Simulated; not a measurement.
GaHN₂Si (SMILES N=[Si]=[N][Ga])

```xyz
5

Ga   -2.2189    0.9879   -4.2343
N    -1.4071    1.3132   -2.5935
N     0.3548    1.5985   -0.0118
Si   -0.6553    1.5523   -1.2210
H     0.3168    2.0157    0.9101
```

Geometry: B3LYP-D3(BJ)/def2-SVP.

Level of theory: isolated molecule in a Gaussian basis; Kohn-Sham density functional theory, functional PBE0.

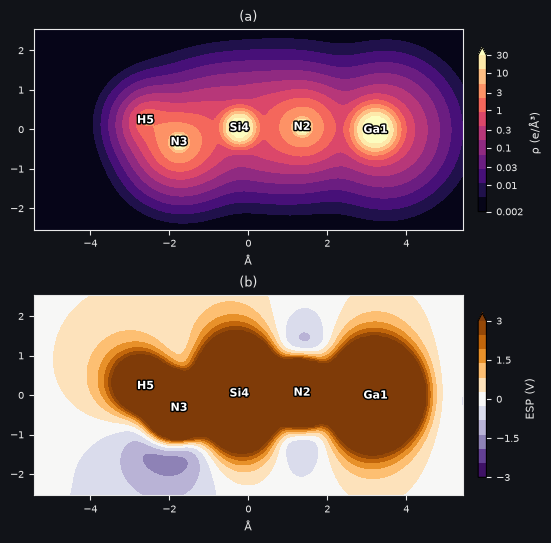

Figure 1. (a) total electron density; (b) electrostatic potential on the molecular plane.

Question: What do the fields say about this system?

Answer:
- Atoms in the plane: Ga, N, Si and H.
- Si–N (1.58 Å): ρ at the midpoint is about 1.3 e/Å³.
- Ga–N (1.86 Å): the density is about 0.8 e/Å³ at the midpoint.
- N–H (1.01 Å): the density is about 2.8 e/Å³ at the midpoint.
- In this plane, outside the dense part of the molecule, the potential is most negative (−1.6 V) near N3.

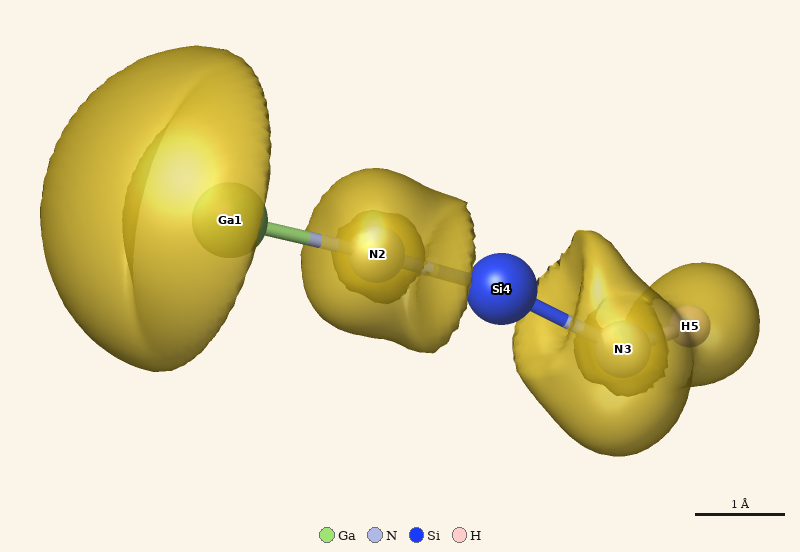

Figure 2. Isosurface of the electron localisation function at 0.75 (yellow), seen at a tilt. Only the valence region is drawn (cores and ρ < 0.01 e/Å³ removed).

Question: What do the ELF domains correspond to?

Answer: The ELF exceeds this value in one lobe on Ga, pointing away from the bonds (lone pairs), one region wrapped around N (its valence shell) and one joined region spread over several atoms (H, N, Si), in which their bonds and any lone pairs are merged. Along the contacts the grid gives the following. Si–N (1.58 Å): the ELF peaks at about 0.80 between the atoms: a polar covalent bond. Ga–N (1.86 Å): the ELF peaks at about 0.85 in the valence shell of N, 0.6 Å from its nucleus, and is about 0.30 at the midpoint.

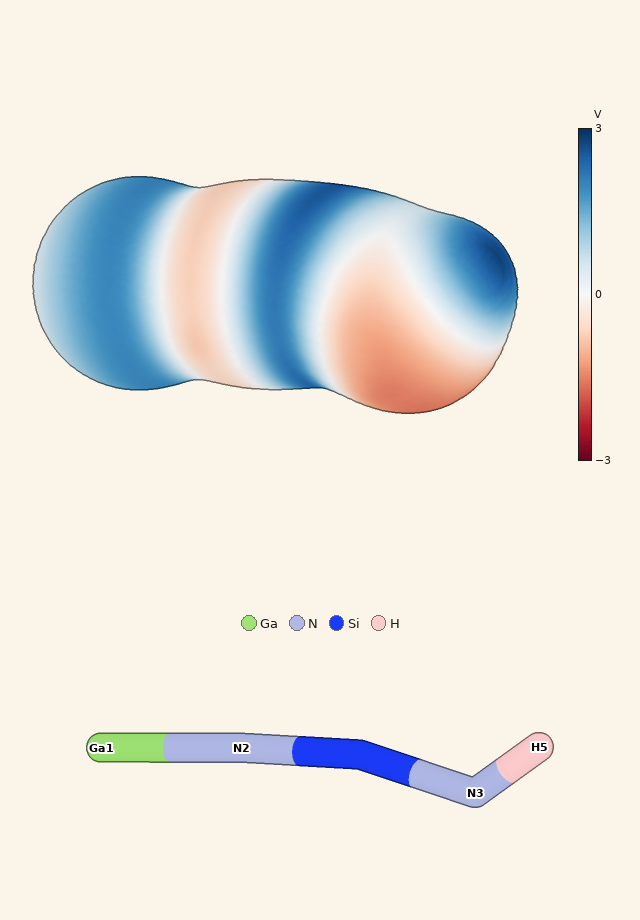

Figure 3. The electrostatic potential painted on the density surface at 0.004 e/bohr³, seen at a tilt; the colour scale runs from red (negative) to blue (positive). The bare structure is drawn below in the same view.

Question: Which sites attract a positive test charge, and which a negative one?

Answer: A positive charge is drawn to the negative regions and a negative charge to the positive ones. The most negative region (about −1.6 V) lies over N3, the most positive (about +2.7 V) over H5. N3 is a likely acceptor of a hydrogen bond.

Question: How polar is the molecule by this calculation?

Answer: Its dipole moment is 1.27 D.

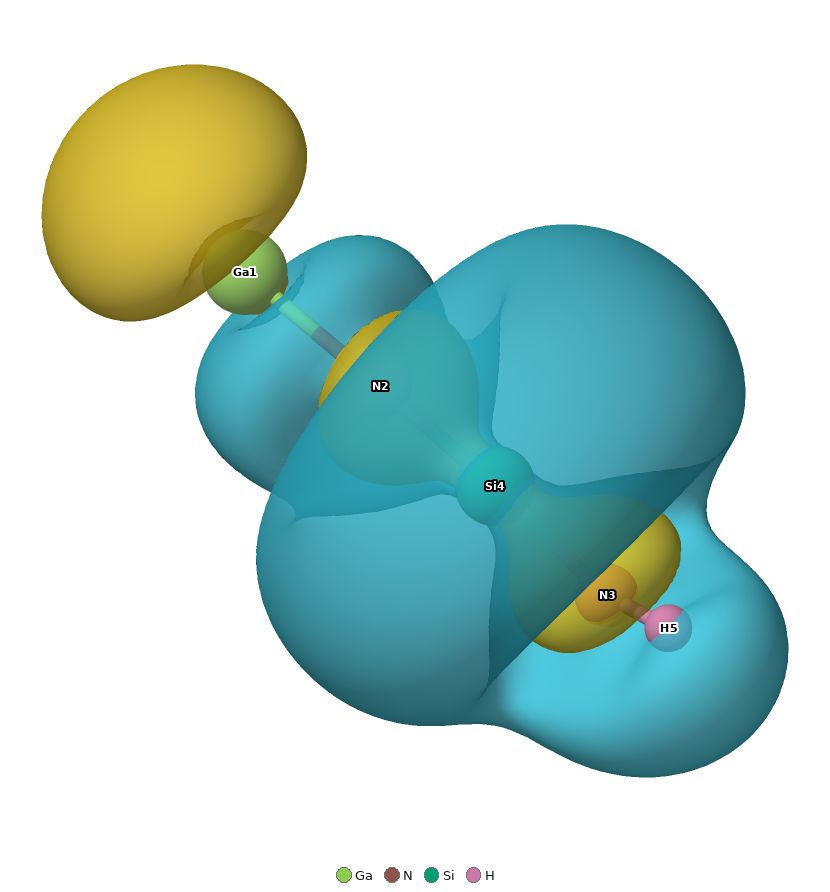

Figure 4. The LUMO at ±0.04 Å⁻³ᐟ² (yellow and cyan are the two phases), seen at an oblique angle.

Question: What is the character of this orbital?

Answer: It lies mainly on Si4 (about 60 %), N3 (about 15 %), N2 (about 10 %) and Ga1 (about 10 %); it is symmetric in the molecular plane (an in-plane orbital: σ, lone-pair or in-plane π type). Its energy is −2.20 eV.

Cost: the run behind this (5 atoms in its input) took 6 s on one thread of Intel Xeon 6975P-C (Granite Rapids). The command was `dft run input.yaml --threads 1 --pin off --max-ram 2610MiB --events-out events.jsonl --progress --plain --runs-dir runs`. The host was shared with other jobs. The program was a development build.
